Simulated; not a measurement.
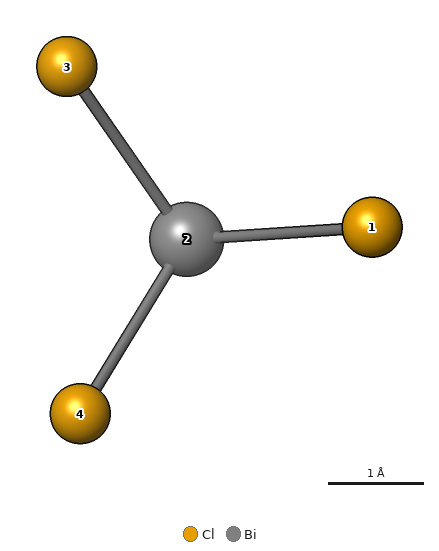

**Figure 1.** The structure as given in the input (ball-and-stick view, seen at a tilt; atoms are numbered from 1 in the order of the input). Sticks mark near contacts.

**Geometry relaxation, with input and output: BiCl₃**

System: BiCl₃, SMILES [Cl][Bi]([Cl])[Cl].
Method: B3LYP/def2-TZVP, RKS, dispersion D4, core potentials def2-TZVP.

The geometry comes from this level: PBE0-D4/def2-TZVP. Figures and captions count atoms from 1; the log counts them from 0 in places.

## What the program printed
```
The last accepted step is kept in runs//last_step.txt (removed where the run ends without a failure and the disk answers)
Functional definition: B3LYP
  name "B3LYP"
  parameter a0 = 0.2
  parameter ax = 0.72
  parameter ac = 0.81
  exchange = (1 - a0 - ax)*slater_x + ax*b88_x + a0*exact_x
  correlation = (1 - ac)*vwn_rpa_c + ac*lyp_c
1194 factors; their error is unknown
mean field evaluation 1: about -43413.8884 eV, gradient 3.0e1 eV
mean field evaluation 2: about -43408.2583 eV, gradient 5.7e1 eV
mean field evaluation 4: about -43416.4577 eV, gradient 1.6e0 eV
mean field evaluation 8: about -43416.6077 eV, gradient 5.0e-2 eV
mean field -43416.60770456 eV, -1595.5309043089 hartree, gradient 3.7e-5 eV, S^2 0.000000; 0 other end points of the search recorded, 0 dependent functions left out
the calculation of the forces begins
reference -43416.60796611 eV, -1595.5309139207 hartree; 37, 37 occupied and 124, 124 virtual orbitals, 1194 factors
relax step   1: F+E_penalty+E_count = -43416.91375569 eV  Δ(F+E_penalty+E_count) = +0.000e0 eV  max|allowed force component| = 4.667e-1 eV/Å  Δτ_max = 0.0000 Å  (27 SCF iters, accepted)
these checks for a lower state are left out or cut short: starts, cluster_reference, orbital_swaps, neighbouring_geometries, increment
1194 factors; their error is unknown
mean field evaluation 16: about -43416.4596 eV, gradient 6.8e0 eV
mean field -43416.62357829 eV, -1595.5314876578 hartree, gradient 2.5e-5 eV, S^2 0.000000; 0 other end points of the search recorded, 0 dependent functions left out
the calculation of the forces begins
reference -43416.62384224 eV, -1595.5314973578 hartree; 37, 37 occupied and 124, 124 virtual orbitals, 1194 factors
relax step   2: F+E_penalty+E_count = -43416.92269457 eV  Δ(F+E_penalty+E_count) = -8.939e-3 eV  max|allowed force component| = 3.130e-1 eV/Å  Δτ_max = 0.0478 Å  (30 SCF iters, accepted)
these checks for a lower state are left out or cut short: starts, cluster_reference, orbital_swaps, neighbouring_geometries, increment
1194 factors; their error is unknown
mean field -43416.62759069 eV, -1595.5316351108 hartree, gradient 8.3e-6 eV, S^2 0.000000; 0 other end points of the search recorded, 0 dependent functions left out
the calculation of the forces begins
reference -43416.62785376 eV, -1595.5316447784 hartree; 37, 37 occupied and 124, 124 virtual orbitals, 1194 factors
relax step   3: F+E_penalty+E_count = -43416.92887177 eV  Δ(F+E_penalty+E_count) = -6.177e-3 eV  max|allowed force component| = 3.438e-2 eV/Å  Δτ_max = 0.0149 Å  (32 SCF iters, accepted)
these checks for a lower state are left out or cut short: starts, cluster_reference, orbital_swaps, neighbouring_geometries, increment
1194 factors; their error is unknown
mean field evaluation 32: about -43416.6272 eV, gradient 2.0e-1 eV
mean field -43416.62724346 eV, -1595.5316223501 hartree, gradient 7.3e-6 eV, S^2 0.000000; 0 other end points of the search recorded, 0 dependent functions left out
the calculation of the forces begins
reference -43416.62750648 eV, -1595.5316320161 hartree; 37, 37 occupied and 124, 124 virtual orbitals, 1194 factors
relax step   4: F+E_penalty+E_count = -43416.92893186 eV  Δ(F+E_penalty+E_count) = -6.009e-5 eV  max|allowed force component| = 6.968e-3 eV/Å  Δτ_max = 0.0054 Å  (31 SCF iters, accepted)
these checks for a lower state are left out or cut short: starts, cluster_reference, orbital_swaps, neighbouring_geometries, increment
1194 factors; their error is unknown
mean field -43416.62742589 eV, -1595.5316290544 hartree, gradient 7.3e-6 eV, S^2 0.000000; 0 other end points of the search recorded, 0 dependent functions left out
the calculation of the forces begins
reference -43416.62768894 eV, -1595.5316387214 hartree; 37, 37 occupied and 124, 124 virtual orbitals, 1194 factors
relax step   5: F+E_penalty+E_count = -43416.92894436 eV  Δ(F+E_penalty+E_count) = -1.250e-5 eV  max|allowed force component| = 2.145e-4 eV/Å  Δτ_max = 0.0016 Å  (33 SCF iters, accepted)
1194 factors; their error is unknown
mean field evaluation 64: about -43416.6274 eV, gradient 4.0e-5 eV
```

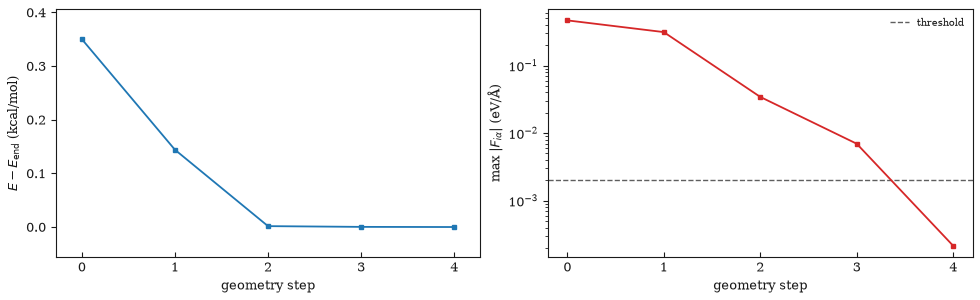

**Figure 2.** Progress of the relaxation, step by step (the first geometry is step 0 here and step 1 in the log).

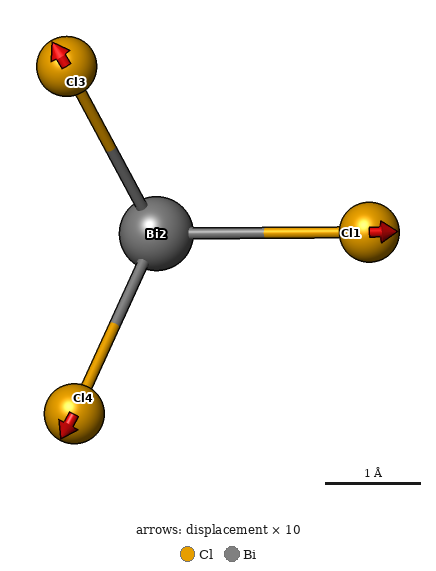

**Figure 3.** The starting structure with the displacements as red arrows, magnified 10 times (ball-and-stick view, seen on its broad side). The two geometries are laid on each other by the best rigid fit. The largest moves after the best rigid fit, 0.031 Å, are those of Cl1, Cl3 and Cl4. Largest moves by element: Cl 0.031 Å, Bi 0.001 Å. Among the contacts that change: Bi2–Cl3 2.424 → 2.451 Å. The energy falls by 0.35 kcal/mol in 4 geometry steps. Largest force component: 0.47 eV/Å at the start, 0.00021 eV/Å at the end. (Atoms are counted from 1 in the order of the input.)

```
mean field -43416.62742589 eV, -1595.5316290544 hartree, gradient 7.3e-6 eV, S^2 0.000000; 1 other end points of the search recorded, 0 dependent functions left out
the calculation of the forces begins
reference -43416.62768894 eV, -1595.5316387214 hartree; 37, 37 occupied and 124, 124 virtual orbitals, 1194 factors
Total energy: -43416.92920741 eV, -1595.5427193209 hartree
Atom 0 at     1.059565     0.483283     1.823542 Å, force     0.000036     0.000045     0.000215 eV/Å
Atom 1 at    -0.804006    -0.088796     0.338287 Å, force     0.000127     0.000013    -0.000054 eV/Å
Atom 2 at     0.197627    -2.031914    -0.769488 Å, force    -0.000051    -0.000213    -0.000048 eV/Å
Atom 3 at    -0.397687     1.577127    -1.412641 Å, force    -0.000112     0.000155    -0.000112 eV/Å
Dipole moment:    -0.766384    -0.069079     0.321742 e Å
```

## Trajectory as extended XYZ (Å, eV, eV/Å), 5 frames, from step=1 to step=5
```
4
Properties=species:S:1:pos:R:3:forces:R:3 step=1 energy=-43416.91376
Cl    1.0485    0.4764    1.7952    0.2757   0.0877   0.2366
Bi   -0.8046   -0.0888    0.3386   -0.4667  -0.0430   0.1963
Cl    0.1991   -2.0020   -0.7602    0.1416  -0.3033  -0.1661
Cl   -0.3875    1.5541   -1.3939    0.0493   0.2585  -0.2668
4
Properties=species:S:1:pos:R:3:forces:R:3 step=2 energy=-43416.92270
Cl    1.0672    0.4871    1.8376   -0.1764  -0.0535  -0.1371
Bi   -0.8092   -0.0893    0.3404    0.3130   0.0285  -0.1312
Cl    0.1987   -2.0474   -0.7751   -0.0960   0.1806   0.1041
Cl   -0.4012    1.5893   -1.4232   -0.0407  -0.1555   0.1642
4
Properties=species:S:1:pos:R:3:forces:R:3 step=3 energy=-43416.92887
Cl    1.0590    0.4836    1.8257    0.0144   0.0028   0.0026
Bi   -0.8005   -0.0885    0.3368   -0.0344  -0.0031   0.0145
Cl    0.1964   -2.0338   -0.7695    0.0111  -0.0068  -0.0073
Cl   -0.3994    1.5784   -1.4132    0.0089   0.0071  -0.0098
4
Properties=species:S:1:pos:R:3:forces:R:3 step=4 energy=-43416.92893
Cl    1.0596    0.4830    1.8222   -0.0015   0.0003   0.0029
Bi   -0.8054   -0.0889    0.3389    0.0070   0.0006  -0.0029
Cl    0.1982   -2.0307   -0.7693   -0.0024  -0.0023   0.0003
Cl   -0.3968    1.5763   -1.4121   -0.0030   0.0014  -0.0003
4
Properties=species:S:1:pos:R:3:forces:R:3 step=5 energy=-43416.92894
Cl    1.0596    0.4833    1.8235    0.0000   0.0000   0.0002
Bi   -0.8040   -0.0888    0.3383    0.0001   0.0000  -0.0001
Cl    0.1976   -2.0319   -0.7695   -0.0001  -0.0002   0.0000
Cl   -0.3977    1.5771   -1.4126   -0.0001   0.0002  -0.0001
```

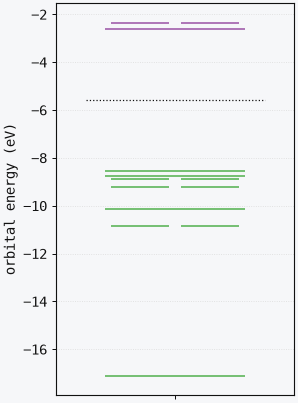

**Figure 4.** Orbital energies near the frontier; the dotted line parts filled from empty levels, and levels within 0.02 eV of each other stand side by side. Highest filled −8.57 eV, lowest empty −2.61 eV, 5.96 eV apart.

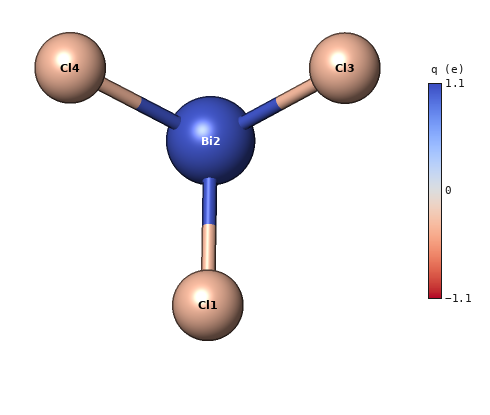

**Figure 5.** Mulliken charges, as the colour of each atom (ball-and-stick view, seen on its broad side; atoms are numbered from 1 in the order of the input). By element: Cl −0.35 and Bi +1.05 e.

The run was set up as follows.

## Input file
```yaml
crystal:
  periodic: [false, false, false]
  atoms:
    - {symbol: Cl, position_ang: [1.048500, 0.476400, 1.795200]}
    - {symbol: Bi, position_ang: [-0.804600, -0.088800, 0.338600]}
    - {symbol: Cl, position_ang: [0.199100, -2.002000, -0.760200]}
    - {symbol: Cl, position_ang: [-0.387500, 1.554100, -1.393900]}
basis:
  gaussian: {orbitals: def2-TZVP}
hamiltonian: {xc: {name: B3LYP}, dispersion: d4}
magnetization: {spin_polarized: false}
output: {orbitals: {seedname: orbitals}}
relax: {f_tol: 0.002}
```

Run as:
```bash
dft run in.yaml --threads 1 --pin off --max-ram 3480MiB --events-out events.jsonl --progress --plain --runs-dir runs
```

## Summary

```tsv
quantity	value
outcome	converged
total energy	−1595.542719 hartree
SCF energy	−1595.531639 hartree
dispersion energy	−0.011081 hartree
basis functions	161
largest force	0.000 eV/Å
SCF solution under orbital rotations	stable
HOMO	−8.57 eV
LUMO	−2.61 eV
dipole moment	4.01 D
hardware	1 thread of Arm Neoverse V1, 24 GiB of memory available, shared host
wall time	55 s
peak memory	0.4 GiB
```
